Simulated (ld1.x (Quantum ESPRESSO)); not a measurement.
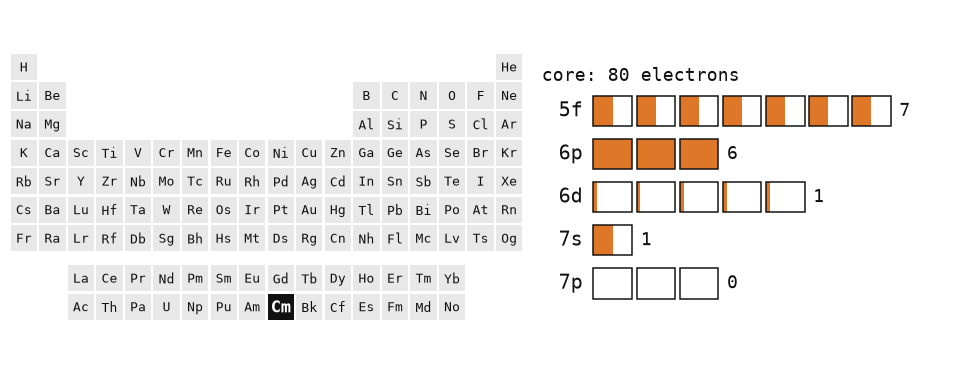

Left, the place of curium in the periodic table; right, the valence shells of the reference configuration: a box for each of the 2l + 1 orbitals, shaded by the share of the shell that is filled, with the electron count at the right.

Pseudopotential generation: Cm (part 1 of 2)

- system: curium (Cm, Z = 96), core [Xe] 4f14 5d10 6s2, reference valence 5f7 6p6 6d1 7s1 7p0 (an ion of charge +1), valence charge 16.
- method: TM potential, LDA (PZ), scalar-relativistic, made with ld1.x (Quantum ESPRESSO) 7.5

### Input
```
 &input
   title='Cm', zed=96., rel=1, dft='PZ', iswitch=3,
   config='[Rn] 5f7 6d1 7s1 7p0',
   nld=4, rlderiv=3.65, eminld=-4.0, emaxld=5.0, deld=0.02
 /
 &inputp
   pseudotype=2, tm=.true., lloc=0,
   nlcc=.true., new_core_ps=.true.,
   file_pseudopw='Cm.UPF', file_wfcaegen='ae.wfc', file_wfcncgen='nc.wfc', file_beta='beta', file_chi='chi'
 /
4
6P  2  1   6.00   0.00  1.65  1.65  0.0
6D  3  2   1.00   0.00  2.85  2.85  0.0
5F  4  3   7.00   0.00  1.00  1.00  0.0
7S  1  0   1.00   0.00  3.35  3.35  0.0
 &test
   configts(1)='5f7 6p6 6d1 7s1 7p0'
 /
```

### Input of the test run
```
 &input
   title='Cm', zed=96., rel=1, dft='PZ', iswitch=2,
   config='[Rn] 5f7 6d1 7s1 7p0'
 /
 &test
   file_pseudo='Cm.UPF', nconf=10,
   configts(1)='5f7 6p6 6d1 7s1 7p0',
   configts(2)='5f7 6p6 6d1 7s2 7p0',
   configts(3)='5f7 6p6 6d1 7s0 7p0',
   configts(4)='5f7 6p6 6d0 7s0 7p0',
   configts(5)='5f7 6p6 6d1 7s1 7p1',
   configts(6)='5f6 6p6 6d1 7s2 7p0',
   configts(7)='5f6 6p6 6d2 7s2 7p0',
   configts(8)='5f7 6p6 6d0 7s2 7p0',
   configts(9)='5f7 6p6 6d1 7s1 7p0', lsdts(9)=1,
   configts(10)='5f7 6p6 6d1 7s2 7p0', lsdts(10)=1
 /
```

Hardware: 1 CPU thread, shared host.

Command:
```bash
ld1.x < Cm.in > Cm.out
```

### Log
```
     Program LD1 v.7.5
     --------------------------- All-electron run ----------------------------

     Cm
     scalar relativistic calculation

     atomic number is 96.00
     dft =PZ   lsd =0 sic =0 latt =0  beta=0.20 tr2=1.0E-14
     Exchange-correlation= PZ
                           (   1   1   0   0   0   0   0)
     mesh =1295 r(mesh) = 100.54967 a.u. xmin = -7.00 dx = 0.01250
     1 Ry =  13.60569312 eV, c = 137.03599908

     n l     nl                  e(Ry)          e(Ha)          e(eV)
     1 0     1S 1( 2.00)     -9473.8126     -4736.9063   -128897.7866
     2 0     2S 1( 2.00)     -1801.4467      -900.7234    -24509.9312
     2 1     2P 1( 6.00)     -1471.9353      -735.9677    -20026.7003
     3 0     3S 1( 2.00)      -461.5792      -230.7896     -6280.1044
     3 1     3P 1( 6.00)      -371.1359      -185.5680     -5049.5616
     4 0     4S 1( 2.00)      -121.0313       -60.5157     -1646.7147
     4 1     4P 1( 6.00)       -91.5645       -45.7822     -1245.7979
     3 2     3D 1(10.00)      -298.1556      -149.0778     -4056.6138
     5 0     5S 1( 2.00)       -28.0004       -14.0002      -380.9651
     5 1     5P 1( 6.00)       -18.6632        -9.3316      -253.9252
     4 2     4D 1(10.00)       -63.8352       -31.9176      -868.5219
     6 0     6S 1( 2.00)        -4.6154        -2.3077       -62.7956
     5 2     5D 1(10.00)        -9.3735        -4.6868      -127.5336
     4 3     4F 1(14.00)       -35.0708       -17.5354      -477.1627
     6 1     6P 1( 6.00)        -2.3960        -1.1980       -32.5994
     5 3     5F 1( 7.00)        -0.9861        -0.4931       -13.4167
     6 2     6D 1( 1.00)        -0.5951        -0.2975        -8.0966
     7 0     7S 1( 1.00)        -0.7489        -0.3744       -10.1888
     7 1     7P 1( 0.00)        -0.4138        -0.2069        -5.6298

     final scf error:  3.5E-15 reached in  32 iterations

     Etot =  -62420.224297 Ry,  -31210.112148 Ha, -849270.416449 eV

     Ekin =   74967.614459 Ry,   37483.807230 Ha, 1019986.356496 eV
     Encl = -159415.332662 Ry,  -79707.666331 Ha,-2168956.095306 eV
     Eh   =   23016.962311 Ry,   11508.481155 Ha,  313161.725825 eV
     Exc  =    -989.468404 Ry,    -494.734202 Ha,  -13462.403465 eV

     normalization and overlap integrals

     s(1S/1S) =  1.000000  <r> =   0.0128  <r2> =    0.0002  r(max) =   0.0075
     s(2S/2S) =  1.000000  <r> =   0.0537  <r2> =    0.0034  r(max) =   0.0450
     s(2P/2P) =  1.000000  <r> =   0.0507  <r2> =    0.0032  r(max) =   0.0392
     s(3S/3S) =  1.000000  <r> =   0.1386  <r2> =    0.0220  r(max) =   0.1285
     s(3P/3P) =  1.000000  <r> =   0.1439  <r2> =    0.0241  r(max) =   0.1318
     s(4S/4S) =  1.000000  <r> =   0.2988  <r2> =    0.1007  r(max) =   0.2860
     s(4P/4P) =  1.000000  <r> =   0.3240  <r2> =    0.1191  r(max) =   0.3082
     s(3D/3D) =  1.000000  <r> =   0.1312  <r2> =    0.0201  r(max) =   0.1079
     s(5S/5S) =  1.000000  <r> =   0.6123  <r2> =    0.4191  r(max) =   0.5831
     s(5P/5P) =  1.000000  <r> =   0.6921  <r2> =    0.5376  r(max) =   0.6526
     s(4D/4D) =  1.000000  <r> =   0.3353  <r2> =    0.1292  r(max) =   0.3082
     s(6S/6S) =  1.000000  <r> =   1.3420  <r2> =    2.0125  r(max) =   1.2345
     s(5D/5D) =  1.000000  <r> =   0.8044  <r2> =    0.7346  r(max) =   0.7303
     s(4F/4F) =  1.000000  <r> =   0.3276  <r2> =    0.1250  r(max) =   0.2653
     s(6P/6P) =  1.000000  <r> =   1.6789  <r2> =    3.1760  r(max) =   1.4891
     s(5F/5F) =  1.000000  <r> =   1.2258  <r2> =    1.8509  r(max) =   0.9145
     s(6D/6D) =  1.000000  <r> =   2.8148  <r2> =    9.2743  r(max) =   2.1938
     s(7S/7S) =  1.000000  <r> =   3.5068  <r2> =   13.7662  r(max) =   3.0745
     s(7P/7P) =  1.000000  <r> =   4.7547  <r2> =   25.3369  r(max) =   4.2024

     ------------------------ End of All-electron run ------------------------

     --------------------- Generating NC pseudopotential ---------------------

      Generating local pot.: lloc=0, matching radius rcloc =   3.3500

      Computing core charge for nlcc:

       r > 1.00 : true rho core
      Core charge pseudized with two Bessel functions
      Integrated core pseudo-charge :  29.79

      Wfc   6P  rcut= 1.666  Using Troullier-Martins method

      Wfc   6D  rcut= 2.817  Using Troullier-Martins method

      Wfc   5F  rcut= 1.011  Using Troullier-Martins method

     ------------------- End of pseudopotential generation -------------------

     --------------------------- All-electron run ----------------------------

     Cm
     scalar relativistic calculation

     atomic number is 96.00
     dft =PZ   lsd =0 sic =0 latt =0  beta=0.20 tr2=1.0E-14
     Exchange-correlation= PZ
                           (   1   1   0   0   0   0   0)
     mesh =1295 r(mesh) = 100.54967 a.u. xmin = -7.00 dx = 0.01250
     1 Ry =  13.60569312 eV, c = 137.03599908

     n l     nl                  e(Ry)          e(Ha)          e(eV)
     1 0     1S 1( 2.00)     -9473.8126     -4736.9063   -128897.7866
     2 0     2S 1( 2.00)     -1801.4467      -900.7234    -24509.9312
     2 1     2P 1( 6.00)     -1471.9353      -735.9677    -20026.7003
     3 0     3S 1( 2.00)      -461.5792      -230.7896     -6280.1044
     3 1     3P 1( 6.00)      -371.1359      -185.5680     -5049.5616
     4 0     4S 1( 2.00)      -121.0313       -60.5157     -1646.7147
     4 1     4P 1( 6.00)       -91.5645       -45.7822     -1245.7979
     3 2     3D 1(10.00)      -298.1556      -149.0778     -4056.6138
     5 0     5S 1( 2.00)       -28.0004       -14.0002      -380.9651
     5 1     5P 1( 6.00)       -18.6632        -9.3316      -253.9252
     4 2     4D 1(10.00)       -63.8352       -31.9176      -868.5219
     6 0     6S 1( 2.00)        -4.6154        -2.3077       -62.7956
     5 2     5D 1(10.00)        -9.3735        -4.6868      -127.5336
     4 3     4F 1(14.00)       -35.0708       -17.5354      -477.1627
     6 1     6P 1( 6.00)        -2.3960        -1.1980       -32.5994
     5 3     5F 1( 7.00)        -0.9861        -0.4931       -13.4167
     6 2     6D 1( 1.00)        -0.5951        -0.2975        -8.0966
     7 0     7S 1( 1.00)        -0.7489        -0.3744       -10.1888
     7 1     7P 1( 0.00)        -0.4138        -0.2069        -5.6298

     final scf error:  3.5E-15 reached in  32 iterations

     Etot =  -62420.224297 Ry,  -31210.112148 Ha, -849270.416449 eV

     Ekin =   74967.614459 Ry,   37483.807230 Ha, 1019986.356496 eV
     Encl = -159415.332662 Ry,  -79707.666331 Ha,-2168956.095306 eV
     Eh   =   23016.962311 Ry,   11508.481155 Ha,  313161.725825 eV
     Exc  =    -989.468404 Ry,    -494.734202 Ha,  -13462.403465 eV

     normalization and overlap integrals

     s(1S/1S) =  1.000000  <r> =   0.0128  <r2> =    0.0002  r(max) =   0.0075
     s(2S/2S) =  1.000000  <r> =   0.0537  <r2> =    0.0034  r(max) =   0.0450
     s(2P/2P) =  1.000000  <r> =   0.0507  <r2> =    0.0032  r(max) =   0.0392
     s(3S/3S) =  1.000000  <r> =   0.1386  <r2> =    0.0220  r(max) =   0.1285
     s(3P/3P) =  1.000000  <r> =   0.1439  <r2> =    0.0241  r(max) =   0.1318
     s(4S/4S) =  1.000000  <r> =   0.2988  <r2> =    0.1007  r(max) =   0.2860
     s(4P/4P) =  1.000000  <r> =   0.3240  <r2> =    0.1191  r(max) =   0.3082
     s(3D/3D) =  1.000000  <r> =   0.1312  <r2> =    0.0201  r(max) =   0.1079
     s(5S/5S) =  1.000000  <r> =   0.6123  <r2> =    0.4191  r(max) =   0.5831
     s(5P/5P) =  1.000000  <r> =   0.6921  <r2> =    0.5376  r(max) =   0.6526
     s(4D/4D) =  1.000000  <r> =   0.3353  <r2> =    0.1292  r(max) =   0.3082
     s(6S/6S) =  1.000000  <r> =   1.3420  <r2> =    2.0125  r(max) =   1.2345
     s(5D/5D) =  1.000000  <r> =   0.8044  <r2> =    0.7346  r(max) =   0.7303
     s(4F/4F) =  1.000000  <r> =   0.3276  <r2> =    0.1250  r(max) =   0.2653
     s(6P/6P) =  1.000000  <r> =   1.6789  <r2> =    3.1760  r(max) =   1.4891
     s(5F/5F) =  1.000000  <r> =   1.2258  <r2> =    1.8509  r(max) =   0.9145
     s(6D/6D) =  1.000000  <r> =   2.8148  <r2> =    9.2743  r(max) =   2.1938
     s(7S/7S) =  1.000000  <r> =   3.5068  <r2> =   13.7662  r(max) =   3.0745
     s(7P/7P) =  1.000000  <r> =   4.7547  <r2> =   25.3369  r(max) =   4.2024

     ------------------------ End of All-electron run ------------------------

     Computing logarithmic derivative in   3.63977
     Computing logarithmic derivative in   3.63977
     Computing the partial wave expansion
       no projector for channel:   0
     R is outside the sphere for l=    1 j= 0.00
     R is outside the sphere for l=    2 j= 0.00
     R is outside the sphere for l=    3 j= 0.00

     ---------------------- Testing the pseudopotential ----------------------

     Cm
     scalar relativistic calculation

     atomic number is 96.00   valence charge is 16.00
     dft =PZ   lsd =0 sic =0 latt =0  beta=0.20 tr2=1.0E-14
     mesh =1295 r(mesh) = 100.54967 xmin = -7.00 dx = 0.01250

     n l     nl             e AE (Ry)        e PS (Ry)    De AE-PS (Ry)
     4 3     5F   1( 7.00)       -0.98611       -0.98583       -0.00028
     2 1     6P   1( 6.00)       -2.39601       -2.39603        0.00002
     3 2     6D   1( 1.00)       -0.59509       -0.59509        0.00000
     1 0     7S   1( 1.00)       -0.74886       -0.74886        0.00000
     3 1     7P   1( 0.00)       -0.41379       -0.38165       -0.03214  !

     eps = 5.2E-15  iter =  8

     Etot =  -62420.224297 Ry,  -31210.112148 Ha, -849270.416449 eV
     Etotps =  -233.820645 Ry,    -116.910323 Ha,   -3181.291946 eV

     Ekin =     122.156323 Ry,      61.078161 Ha,    1662.021443 eV
     Encl =    -216.221945 Ry,    -108.110973 Ha,   -2941.849433 eV
     Ehrt =     124.921434 Ry,      62.460717 Ha,    1699.642697 eV
     Ecxc =    -114.005928 Ry,     -57.002964 Ha,   -1551.129665 eV
     (Ecc =     -88.902871 Ry,     -44.451436 Ha,   -1209.585182 eV)
     Epseu=    -150.670530 Ry,     -75.335265 Ha,   -2049.976988 eV

     ---------------------- End of pseudopotential test ----------------------
```

### Output of the test run (extracts)
```
     ---------------------- Testing the pseudopotential ----------------------

     Cm
     scalar relativistic calculation

     atomic number is 96.00   valence charge is 16.00
     dft =PZ   lsd =0 sic =0 latt =0  beta=0.20 tr2=1.0E-14
     mesh =1295 r(mesh) = 100.54967 xmin = -7.00 dx = 0.01250

     n l     nl             e AE (Ry)        e PS (Ry)    De AE-PS (Ry)
     4 3     5F   1( 7.00)       -0.98611       -0.98583       -0.00028
     2 1     6P   1( 6.00)       -2.39601       -2.39603        0.00002
     3 2     6D   1( 1.00)       -0.59509       -0.59509        0.00000
     1 0     7S   1( 1.00)       -0.74886       -0.74886        0.00000
     3 1     7P   1( 0.00)       -0.41379       -0.38165       -0.03214  !

     eps = 5.2E-15  iter =  6

     Etot =  -62420.224297 Ry,  -31210.112148 Ha, -849270.416450 eV
     Etotps =  -233.820647 Ry,    -116.910324 Ha,   -3181.291975 eV

     Ekin =     122.156321 Ry,      61.078161 Ha,    1662.021418 eV
     Encl =    -216.221946 Ry,    -108.110973 Ha,   -2941.849437 eV
     Ehrt =     124.921434 Ry,      62.460717 Ha,    1699.642702 eV
     Ecxc =    -114.005928 Ry,     -57.002964 Ha,   -1551.129665 eV
     (Ecc =     -88.902871 Ry,     -44.451436 Ha,   -1209.585182 eV)
     Epseu=    -150.670530 Ry,     -75.335265 Ha,   -2049.976992 eV

     ---------------------- End of pseudopotential test ----------------------

     ---------------------- Testing the pseudopotential ----------------------

     Cm
     scalar relativistic calculation

     atomic number is 96.00   valence charge is 16.00
     dft =PZ   lsd =0 sic =0 latt =0  beta=0.20 tr2=1.0E-14
     mesh =1295 r(mesh) = 100.54967 xmin = -7.00 dx = 0.01250

     n l     nl             e AE (Ry)        e PS (Ry)    De AE-PS (Ry)
     4 3     5F   1( 7.00)       -0.50846       -0.51461        0.00615  !
     2 1     6P   1( 6.00)       -1.91822       -1.92099        0.00277
     3 2     6D   1( 1.00)       -0.16025       -0.16054        0.00029
     1 0     7S   1( 2.00)       -0.34622       -0.34607       -0.00016
     3 1     7P   1( 0.00)       -0.08698       -0.07126       -0.01572  !

     eps = 3.2E-15  iter = 11

     Etot =  -62420.767142 Ry,  -31210.383571 Ha, -849277.802241 eV
     Etotps =  -234.363709 Ry,    -117.181854 Ha,   -3188.680703 eV
     dEtot_ae =      -0.542846 Ry
     dEtot_ps =      -0.543061 Ry,   Delta E=       0.000216 Ry

     Ekin =     121.903191 Ry,      60.951596 Ha,    1658.577410 eV
     Encl =    -223.940928 Ry,    -111.970464 Ha,   -3046.871545 eV
     Ehrt =     132.206011 Ry,      66.103006 Ha,    1798.754417 eV
     Ecxc =    -114.320876 Ry,     -57.160438 Ha,   -1555.414762 eV
     (Ecc =     -88.902871 Ry,     -44.451436 Ha,   -1209.585182 eV)
     Epseu=    -150.211107 Ry,     -75.105553 Ha,   -2043.726223 eV

     ---------------------- End of pseudopotential test ----------------------

     ---------------------- Testing the pseudopotential ----------------------

     Cm
     scalar relativistic calculation

     atomic number is 96.00   valence charge is 16.00
     dft =PZ   lsd =0 sic =0 latt =0  beta=0.20 tr2=1.0E-14
     mesh =1295 r(mesh) = 100.54967 xmin = -7.00 dx = 0.01250

     n l     nl             e AE (Ry)        e PS (Ry)    De AE-PS (Ry)
     4 3     5F   1( 7.00)       -1.53557       -1.52791       -0.00766  !
     2 1     6P   1( 6.00)       -2.94372       -2.94164       -0.00208
     3 2     6D   1( 1.00)       -1.08752       -1.08796        0.00044
     1 0     7S   1( 0.00)       -1.18763       -1.18908        0.00145
     3 1     7P   1( 0.00)       -0.77589       -0.72360       -0.05229  !

     eps = 9.4E-16  iter =  7

     Etot =  -62419.258037 Ry,  -31209.629019 Ha, -849257.269816 eV
     Etotps =  -232.853357 Ry,    -116.426679 Ha,   -3168.131322 eV
     dEtot_ae =       0.966260 Ry
     dEtot_ps =       0.967290 Ry,   Delta E=      -0.001030 Ry

     Ekin =     122.498204 Ry,      61.249102 Ha,    1666.672968 eV
     Encl =    -207.356149 Ry,    -103.678075 Ha,   -2821.224137 eV
     Ehrt =     117.029670 Ry,      58.514835 Ha,    1592.269773 eV
     Ecxc =    -113.665351 Ry,     -56.832675 Ha,   -1546.495881 eV
     (Ecc =     -88.902871 Ry,     -44.451436 Ha,   -1209.585182 eV)
     Epseu=    -151.359731 Ry,     -75.679865 Ha,   -2059.354045 eV

     ---------------------- End of pseudopotential test ----------------------

     ---------------------- Testing the pseudopotential ----------------------

     Cm
     scalar relativistic calculation

     atomic number is 96.00   valence charge is 16.00
     dft =PZ   lsd =0 sic =0 latt =0  beta=0.20 tr2=1.0E-14
     mesh =1295 r(mesh) = 100.54967 xmin = -7.00 dx = 0.01250

     n l     nl             e AE (Ry)        e PS (Ry)    De AE-PS (Ry)
     4 3     5F   1( 7.00)       -2.27468       -2.27401       -0.00067
     2 1     6P   1( 6.00)       -3.66985       -3.67439        0.00453
     3 2     6D   1( 0.00)       -1.71638       -1.71946        0.00308
     1 0     7S   1( 0.00)       -1.71924       -1.72359        0.00435
     3 1     7P   1( 0.00)       -1.21188       -1.12546       -0.08642  !

     eps = 2.8E-15  iter =  7

     Etot =  -62417.862032 Ry,  -31208.931016 Ha, -849238.276205 eV
     Etotps =  -231.455071 Ry,    -115.727536 Ha,   -3149.106671 eV
     dEtot_ae =       2.362264 Ry
     dEtot_ps =       2.365576 Ry,   Delta E=      -0.003312 Ry

     Ekin =     122.020135 Ry,      61.010067 Ha,    1660.168510 eV
     Encl =    -195.963729 Ry,     -97.981865 Ha,   -2666.222362 eV
     Ehrt =     106.914486 Ry,      53.457243 Ha,    1454.645682 eV
     Ecxc =    -113.071707 Ry,     -56.535853 Ha,   -1538.418945 eV
     (Ecc =     -88.902871 Ry,     -44.451436 Ha,   -1209.585182 eV)
     Epseu=    -151.354256 Ry,     -75.677128 Ha,   -2059.279556 eV

     ---------------------- End of pseudopotential test ----------------------

     ---------------------- Testing the pseudopotential ----------------------

     Cm
     scalar relativistic calculation

     atomic number is 96.00   valence charge is 16.00
     dft =PZ   lsd =0 sic =0 latt =0  beta=0.20 tr2=1.0E-14
     mesh =1295 r(mesh) = 100.54967 xmin = -7.00 dx = 0.01250

     n l     nl             e AE (Ry)        e PS (Ry)    De AE-PS (Ry)
     4 3     5F   1( 7.00)       -0.62446       -0.64698        0.02252  !
     2 1     6P   1( 6.00)       -2.03416       -2.05676        0.02261  !
     3 2     6D   1( 1.00)       -0.24984       -0.26765        0.01781  !
     1 0     7S   1( 1.00)       -0.41978       -0.43439        0.01461  !
     3 1     7P   1( 1.00)       -0.13979       -0.13040       -0.00939  !

     eps = 9.3E-15  iter = 15

     Etot =  -62420.498270 Ry,  -31210.249135 Ha, -849274.144047 eV
     Etotps =  -234.075452 Ry,    -117.037726 Ha,   -3184.758769 eV
     dEtot_ae =      -0.273973 Ry
     dEtot_ps =      -0.254805 Ry,   Delta E=      -0.019169 Ry

     Ekin =     122.289514 Ry,      61.144757 Ha,    1663.833596 eV
     Encl =    -221.674111 Ry,    -110.837055 Ha,   -3016.029921 eV
     Ehrt =     130.151976 Ry,      65.075988 Ha,    1770.807846 eV
     Ecxc =    -114.196513 Ry,     -57.098256 Ha,   -1553.722711 eV
     (Ecc =     -88.902871 Ry,     -44.451436 Ha,   -1209.585182 eV)
     Epseu=    -150.646318 Ry,     -75.323159 Ha,   -2049.647579 eV

     ---------------------- End of pseudopotential test ----------------------
```

(Continued in part 2.) Outcome of the run: generated.

Timing: the calculation behind this took 3.4 s (wall time) on one thread (processor not recorded).
